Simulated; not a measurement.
Si2H5OF (SMILES O[SiH](F)[SiH3]): methods side by side

Si2H5OF has 9 atoms, charge 0, and is taken as a singlet. SMILES: `O[SiH](F)[SiH3]`. The shape is that of a PBE0-D4/def2-TZVP optimisation. This is one conformer, not always the lowest.

| atom | x (Å) | y (Å) | z (Å) |
| --- | --- | --- | --- |
| O | -0.3925 | -0.6108 | 1.7681 |
| Si | -0.8315 | -0.1606 | 0.2577 |
| F | -1.7756 | 1.1338 | 0.3194 |
| Si | 1.1350 | 0.3711 | -0.8917 |
| H | -1.0505 | -1.0056 | 2.3430 |
| H | -1.6646 | -1.2154 | -0.3806 |
| H | 0.7987 | 0.8606 | -2.2552 |
| H | 1.9817 | -0.8452 | -1.0139 |
| H | 1.8878 | 1.4256 | -0.1638 |

Quantity: the vertical energy of the triplet above the singlet, in eV. The values are calculated.

```json
{"level": "HF/6-31G* (spherical functions)", "kind": "Hartree–Fock", "program": "unnamed code", "value (eV)": "6.98", "CPU time (all runs)": "10 s"}
{"level": "SVWN5/6-31G* (spherical functions)", "kind": "LDA", "program": "unnamed code", "value (eV)": "6.07", "CPU time (all runs)": "9.8 s"}
{"level": "B3LYP/6-31G* (spherical functions)", "kind": "global hybrid", "program": "unnamed code", "value (eV)": "6.51", "CPU time (all runs)": "27 s"}
{"level": "B3LYP/6-31G* (Cartesian functions)", "kind": "global hybrid", "program": "unnamed code", "value (eV)": "6.50", "CPU time (all runs)": "31 s"}
{"level": "B2PLYP/6-31G* (spherical functions)", "kind": "double hybrid", "program": "unnamed code", "value (eV)": "6.78", "CPU time (all runs)": "33 s"}
{"level": "PBE-QIDH/6-31G* (spherical functions)", "kind": "double hybrid", "program": "unnamed code", "value (eV)": "6.89", "CPU time (all runs)": "29 s"}
{"level": "RPA@PBE/6-31G* (spherical functions)", "kind": "RPA", "program": "unnamed code", "value (eV)": "6.77", "CPU time (all runs)": "35 s"}
{"level": "BCCD(T)/6-31G* (spherical functions)", "kind": "coupled cluster or CI", "program": "unnamed code", "value (eV)": "6.97", "CPU time (all runs)": "68 s"}
```

The values span 6.07 to 6.98 eV. A triplet this far above the singlet is often a Rydberg-like or dissociative state; sets without diffuse functions put Rydberg states too high. CPU times are rough (shared hosts): they show what a rung costs within a factor of a few.

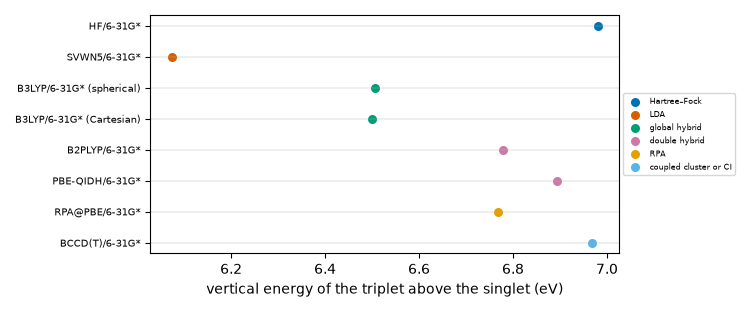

The values of the table, level by level.

Hardware used for the timed runs behind this: one thread of Intel Xeon 6975P-C (Granite Rapids). The machines were shared with other jobs. The program was a development build.
